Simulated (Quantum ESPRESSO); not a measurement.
# Band extrema and thermoelectric coefficients of MgCdS2 (invented, alpha-NaFeO2 type)

Aim: where do the bands of MgCdS2 (invented, alpha-NaFeO2 type) have their extrema, how heavy are electrons and holes, and what Seebeck coefficient follows?

Method: DFT PBEsol, scalar-relativistic, plane waves, GBRV ultrasoft pseudopotentials, in Quantum ESPRESSO 7.5.

**1. Starting point**

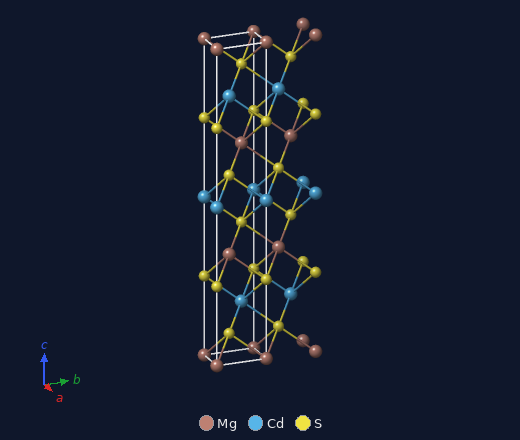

Start, viewed slightly off an axis; magnesium pink, cadmium blue, sulfur yellow. 1×2×1 cells are drawn. This picture shows the conventional cell, with its axes. Bonds to atoms that aren't drawn are left out. Some periodic images of atoms are drawn too.

**2. A first look on a coarse mesh**

A cheap first run: it tells metal from semiconductor and sets the mesh and the occupations of what follows.

probe.in reads:

```
 &control
    calculation='scf',
    prefix='x',
    outdir='./tmp',
    pseudo_dir='./pseudo',
    tprnfor=.true.,
    tstress=.true.,
    verbosity='high',
 /
 &system
    ibrav=0,
    nat=4,
    ntyp=3,
    ecutwfc=45.0,
    ecutrho=270.0,
    occupations='smearing',
    smearing='gaussian',
    degauss=0.01,
 /
 &electrons
    conv_thr=1.0d-07,
    mixing_beta=0.7,
    electron_maxstep=100,
 /
ATOMIC_SPECIES
 Mg     24.3050  Mg.upf
 Cd    112.4140  Cd.upf
 S      32.0600  S.upf
CELL_PARAMETERS angstrom
     1.891510750    1.092064241    6.177648000
    -1.891510750    1.092064241    6.177648000
     0.000000000   -2.184128481    6.177648000
ATOMIC_POSITIONS crystal
 Mg     0.000000000   0.000000000   0.000000000
 Cd     0.500000000   0.500000000   0.500000000
 S      0.250000000   0.250000000   0.250000000
 S      0.750000000   0.750000000   0.750000000
K_POINTS automatic
 6 6 6 0 0 0
```

Run with:

```bash
> OMP_NUM_THREADS=1 mpirun -n 4 pw.x -nk 4 -in probe.in > probe.out
```

Log:

```text
Program PWSCF v.7.5

     This program is part of the open-source Quantum ESPRESSO suite
     for quantum simulation of materials; please cite
         "P. Giannozzi et al., J. Phys.:Condens. Matter 21 395502 (2009);
         "P. Giannozzi et al., J. Phys.:Condens. Matter 29 465901 (2017);
         "P. Giannozzi et al., J. Chem. Phys. 152 154105 (2020);
     in publications or presentations arising from this work. More details at

     Message from routine setup:
     using ibrav=0 with symmetry is DISCOURAGED, use correct ibrav instead

     G-vector sticks info
     --------------------
     sticks:   dense  smooth     PW     G-vecs:    dense   smooth      PW
     Sum        1829    1221    385                38953    21031    3809

     Using Slab Decomposition

     bravais-lattice index     =            0
     lattice parameter (alat)  =      12.3822  a.u.
     unit-cell volume          =     516.6876 (a.u.)^3
     number of atoms/cell      =            4
     number of atomic types    =            3
     number of electrons       =        34.00
     number of Kohn-Sham states=           21
     kinetic-energy cutoff     =      45.0000  Ry
     charge density cutoff     =     270.0000  Ry
     scf convergence threshold =      1.0E-07
     mixing beta               =       0.7000
     number of iterations used =            8  plain     mixing
     Exchange-correlation= SLA  PW   PSX  PSC
                           (   1   4  10   8   0   0   0)

     celldm(1)=  12.382214  celldm(2)=   0.000000  celldm(3)=   0.000000
     celldm(4)=   0.000000  celldm(5)=   0.000000  celldm(6)=   0.000000

     crystal axes: (cart. coord. in units of alat)
               a(1) = (   0.288675   0.166667   0.942809 )
               a(2) = (  -0.288675   0.166667   0.942809 )
               a(3) = (   0.000000  -0.333333   0.942809 )

     reciprocal axes: (cart. coord. in units 2 pi/alat)
               b(1) = (  1.732051  1.000000  0.353553 )
               b(2) = ( -1.732051  1.000000  0.353553 )
               b(3) = (  0.000000 -2.000000  0.353553 )

     PseudoPot. # 1 for Mg read from file:
     ./pseudo/Mg.upf
     Pseudo is Ultrasoft, Zval = 10.0
     Using radial grid of  821 points,  7 beta functions with:
                l(1) =   0
                l(2) =   0
                l(3) =   0
                l(4) =   1
                l(5) =   1
                l(6) =   2
                l(7) =   2
     Q(r) pseudized with  8 coefficients,  rinner =    1.200   1.200   1.200
                                                       1.200   1.200

     PseudoPot. # 2 for Cd read from file:
     ./pseudo/Cd.upf
     Pseudo is Ultrasoft + core correction, Zval = 12.0
     Using radial grid of  889 points,  6 beta functions with:
                l(1) =   0
                l(2) =   0
                l(3) =   1
                l(4) =   1
                l(5) =   2
                l(6) =   2
     Q(r) pseudized with  6 coefficients,  rinner =    1.000   1.000   1.000
                                                       1.000   1.000

     PseudoPot. # 3 for S  read from file:
     ./pseudo/S.upf
     Pseudo is Ultrasoft + core correction, Zval =  6.0
     Using radial grid of  907 points,  6 beta functions with:
                l(1) =   0
                l(2) =   0
                l(3) =   1
                l(4) =   1
                l(5) =   2
                l(6) =   2
     Q(r) pseudized with  8 coefficients,  rinner =    1.300   1.300   1.300
                                                       1.300   1.300

     atomic species   valence    mass     pseudopotential
     Mg               10.00    24.30500     Mg( 1.00)
     Cd               12.00   112.41400     Cd( 1.00)
     S                 6.00    32.06000     S ( 1.00)

     12 Sym. Ops., with inversion, found

                                    s                        frac. trans.

      isym =  1     identity

 cryst.   s( 1) = (     1          0          0      )
                  (     0          1          0      )
                  (     0          0          1      )

 cart.    s( 1) = (  1.0000000  0.0000000  0.0000000 )
                  (  0.0000000  1.0000000  0.0000000 )
                  ( -0.0000000  0.0000000  1.0000000 )

      isym =  2     180 deg rotation - cart. axis [1,0,0]

 cryst.   s( 2) = (     0         -1          0      )
                  (    -1          0          0      )
                  (     0          0         -1      )

 cart.    s( 2) = (  1.0000000 -0.0000000 -0.0000000 )
                  (  0.0000000 -1.0000000 -0.0000000 )
                  ( -0.0000000 -0.0000000 -1.0000000 )

      isym =  3     120 deg rotation - cryst. axis [0,0,1]

 cryst.   s( 3) = (     0          1          0      )
                  (     0          0          1      )
                  (     1          0          0      )

 cart.    s( 3) = ( -0.5000000 -0.8660254  0.0000000 )
                  (  0.8660254 -0.5000000  0.0000000 )
                  ( -0.0000000 -0.0000000  1.0000000 )

      isym =  4     120 deg rotation - cryst. axis [0,0,-1]

 cryst.   s( 4) = (     0          0          1      )
                  (     1          0          0      )
                  (     0          1          0      )

 cart.    s( 4) = ( -0.5000000  0.8660254 -0.0000000 )
                  ( -0.8660254 -0.5000000  0.0000000 )
                  (  0.0000000  0.0000000  1.0000000 )

      isym =  5     180 deg rotation - cryst. axis [0,1,0]

 cryst.   s( 5) = (    -1          0          0      )
[...]
cart.    s( 5) = ( -0.5000000 -0.8660254  0.0000000 )
[...]
isym =  6     180 deg rotation - cryst. axis [1,1,0]

 cryst.   s( 6) = (     0          0         -1      )
[...]
cart.    s( 6) = ( -0.5000000  0.8660254 -0.0000000 )
[...]
isym =  7     inversion

 cryst.   s( 7) = (    -1          0          0      )
[...]
cart.    s( 7) = ( -1.0000000 -0.0000000 -0.0000000 )
[...]
isym =  8     inv. 180 deg rotation - cart. axis [1,0,0]

 cryst.   s( 8) = (     0          1          0      )
[...]
cart.    s( 8) = ( -1.0000000  0.0000000  0.0000000 )
[...]
isym =  9     inv. 120 deg rotation - cryst. axis [0,0,1]

 cryst.   s( 9) = (     0         -1          0      )
[...]
cart.    s( 9) = (  0.5000000  0.8660254 -0.0000000 )
[...]
isym = 10     inv. 120 deg rotation - cryst. axis [0,0,-1]

[...]
k =-0.2887 1.1667 0.0589 (  2633 PWs)   bands (ev):

[...]
k =-0.2887 0.8333 0.1179 (  2627 PWs)   bands (ev):

[...]
k = 1.1547 0.6667-0.2946 (  2630 PWs)   bands (ev):

[...]
k = 1.1547 0.3333-0.2357 (  2624 PWs)   bands (ev):

[...]
k = 1.1547-0.0000-0.1768 (  2628 PWs)   bands (ev):

[...]
occupation numbers
[...]
k = 0.8660 0.5000-0.1768 (  2636 PWs)   bands (ev):

[...]
occupation numbers
[...]
k = 0.0000-0.0000 0.3536 (  2647 PWs)   bands (ev):

[...]
occupation numbers
[...]
k = 0.0000 1.6667 0.0589 (  2644 PWs)   bands (ev):

[...]
occupation numbers
[...]
k = 0.0000 1.3333 0.1179 (  2626 PWs)   bands (ev):

[...]
6.8460   9.6450  12.0025  12.6697  13.0282

     occupation numbers
[...]
1.0000   0.0000   0.0000   0.0000   0.0000

          k = 1.4434 0.8333-0.2357 (  2646 PWs)   bands (ev):

[...]
7.1119  11.2676  12.0539  13.2472  14.0451

     occupation numbers
[...]
1.0000   0.0000   0.0000   0.0000   0.0000

          k = 1.4434 0.5000-0.1768 (  2628 PWs)   bands (ev):

   -67.6381 -34.5939 -34.5921 -34.5908  -4.6765  -4.6588  -0.4035  -0.3992
    -0.2388  -0.1776  -0.1075   3.1400   4.0185   5.4503   5.4603   6.0597
     6.4406  10.7064  11.7508  13.3550  13.4003

     occupation numbers
     1.0000   1.0000   1.0000   1.0000   1.0000   1.0000   1.0000   1.0000
     1.0000   1.0000   1.0000   1.0000   1.0000   1.0000   1.0000   1.0000
     1.0000   0.0000   0.0000   0.0000   0.0000

          k = 0.0000 0.0000-0.5303 (  2658 PWs)   bands (ev):

   -67.6381 -34.5943 -34.5902 -34.5902  -5.1673  -4.9853  -0.4777  -0.4777
    -0.3782  -0.1539  -0.1539   3.9178   4.0955   6.4404   6.4404   7.1655
     7.1655  11.0711  11.1803  14.2239  14.2241

     occupation numbers
     1.0000   1.0000   1.0000   1.0000   1.0000   1.0000   1.0000   1.0000
     1.0000   1.0000   1.0000   1.0000   1.0000   1.0000   1.0000   1.0000
     1.0000   0.0000   0.0000   0.0000   0.0000

     the Fermi energy is     7.7871 ev

!    total energy              =    -287.91121127 Ry
     estimated scf accuracy    <       0.00000004 Ry
     smearing contrib. (-TS)   =      -0.00000000 Ry
     internal energy E=F+TS    =    -287.91121127 Ry

     The total energy is F=E-TS. E is the sum of the following terms:
     one-electron contribution =    -121.57827507 Ry
     hartree contribution      =      77.40637281 Ry
     xc contribution           =     -72.53997451 Ry
     ewald contribution        =    -171.19933450 Ry

     convergence has been achieved in   8 iterations

     negative rho (up, down):  2.172E-02 0.000E+00

     Forces acting on atoms (cartesian axes, Ry/au):

     atom    1 type  1   force =    -0.00000000    0.00000000   -0.00000000
     atom    2 type  2   force =     0.00000000   -0.00000000    0.00000000
     atom    3 type  3   force =     0.00000000   -0.00000000    0.02250255
     atom    4 type  3   force =     0.00000000    0.00000000   -0.02250255
     The non-local contrib.  to forces
     atom    1 type  1   force =    -0.00000000   -0.00000000    0.00000000
     atom    2 type  2   force =     0.00000000   -0.00000000   -0.00000000
     atom    3 type  3   force =     0.00000000    0.00000000   -0.00996865
     atom    4 type  3   force =    -0.00000000   -0.00000000    0.00996865
     The ionic contribution  to forces
     atom    1 type  1   force =    -0.00000000    0.00000000   -0.00000000
     atom    2 type  2   force =     0.00000000    0.00000000    0.00000000
     atom    3 type  3   force =     0.00000000   -0.00000000    1.26058115
     atom    4 type  3   force =     0.00000000    0.00000000   -1.26058115
     The local contribution  to forces
     atom    1 type  1   force =     0.00000000    0.00000000   -0.00000000
     atom    2 type  2   force =    -0.00000000   -0.00000000   -0.00000000
     atom    3 type  3   force =    -0.00000000   -0.00000000   -1.22899245
     atom    4 type  3   force =     0.00000000    0.00000000    1.22899245
     The core correction contribution to forces
[...]
The Hubbard contrib.    to forces
     atom    1 type  1   force =     0.00000000    0.00000000    0.00000000
     atom    2 type  2   force =     0.00000000    0.00000000    0.00000000
     atom    3 type  3   force =     0.00000000    0.00000000    0.00000000
     atom    4 type  3   force =     0.00000000    0.00000000    0.00000000
     The SCF correction term to forces
     atom    1 type  1   force =    -0.00000000    0.00000000    0.00000000
     atom    2 type  2   force =    -0.00000000   -0.00000000    0.00000000
     atom    3 type  3   force =    -0.00000000    0.00000000    0.00015227
     atom    4 type  3   force =     0.00000000   -0.00000000   -0.00015227

     Total force =     0.031823     Total SCF correction =     0.000215

     Computing stress (Cartesian axis) and pressure

     negative rho (up, down):  2.172E-02 0.000E+00
          total   stress  (Ry/bohr**3)                   (kbar)     P=      -15.16
  -0.00009439   0.00000000   0.00000000          -13.89        0.00        0.00
   0.00000000  -0.00009439   0.00000000            0.00      -13.89        0.00
   0.00000000   0.00000000  -0.00012029            0.00        0.00      -17.70

     kinetic stress (kbar)  11260.66      0.00      0.00
                                0.00  11260.66     -0.00
                               -0.00     -0.00  11256.73

     local   stress (kbar)   -806.07     -0.00      0.00
                               -0.00   -806.07     -0.00
                                0.00     -0.00   -330.15

     nonloc. stress (kbar)   2789.31      0.00      0.00
                               -0.00   2789.31     -0.00
                                0.00     -0.00   2788.15

     hartree stress (kbar)   7406.38     -0.00     -0.00
                               -0.00   7406.38      0.00
                               -0.00      0.00   7225.44

     exc-cor stress (kbar)   4707.42     -0.00     -0.00
                               -0.00   4707.42      0.00
                               -0.00      0.00   4707.42

     corecor stress (kbar)  -9222.19      0.00      0.00
                                0.00  -9222.19     -0.00
                                0.00     -0.00  -9222.27

     ewald   stress (kbar) -16149.39      0.00      0.00
                                0.00 -16149.39     -0.00
                                0.00     -0.00 -16443.03

     hubbard stress (kbar)      0.00      0.00      0.00
                                0.00      0.00      0.00
                                0.00      0.00      0.00

     DFT-D   stress (kbar)      0.00      0.00      0.00
[...]
XDM     stress (kbar)      0.00      0.00      0.00
[...]
dft-nl  stress (kbar)      0.00      0.00      0.00
                                0.00      0.00      0.00
                                0.00      0.00      0.00

     TS-vdW  stress (kbar)      0.00      0.00      0.00
                                0.00      0.00      0.00
                                0.00      0.00      0.00

     MDB     stress (kbar)      0.00      0.00      0.00
                                0.00      0.00      0.00
                                0.00      0.00      0.00

     3D-RISM stress (kbar)      0.00      0.00      0.00
                                0.00      0.00      0.00
                                0.00      0.00      0.00

     Writing all to output data dir ./tmp/x.save/ :
     XML data file, charge density, pseudopotentials, collected wavefunctions

   JOB DONE.
```

Wall time 29 s (4 MPI ranks of Arm Neoverse V1, shared host); peak memory 0.14 GiB.

This step gave:

| Property | Result |
| --- | --- |
| free energy | -3917.2316 eV |
| energy per atom | -979.3079 eV |
| volume per atom | 19.14 Å³ |
| pressure | -1.516 GPa |
| gap on the ground-state mesh | 1.303 eV |

Force by atom:

| atom | x (eV/Å) | y (eV/Å) | z (eV/Å) | size |
| --- | --- | --- | --- | --- |
| Mg1 | 0.000 | 0.000 | 0.000 | 0.000 |
| Cd2 | 0.000 | 0.000 | 0.000 | 0.000 |
| S3 | 0.000 | 0.000 | 0.579 | 0.579 |
| S4 | 0.000 | 0.000 | -0.579 | 0.579 |

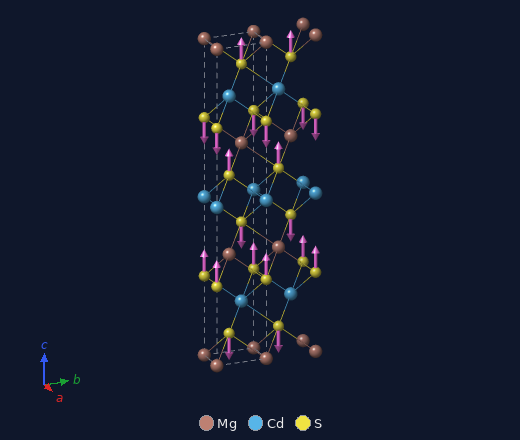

Force as arrows, the longest 0.579 eV/Å. Bonds to atoms that aren't drawn are left out. 1×2×1 conventional cells are drawn. Some periodic images of atoms are drawn too.

The cell starts stretched (-1.5 GPa), and the mesh shows a gap of 1.30 eV.

[end of part 1 of 7]

[Launcher and loader lines and one remark on files are left out of these logs.]

[Logs are printed without paths, hosts, clocks, repeated set-up lines and the standing remarks that a program may print on its own settings, such as how far it seeks lower states.]

[Hosts, paths, dates, database ids (printed as entryN), source tags and the programs' standing remarks are cut or masked in the printed files.]
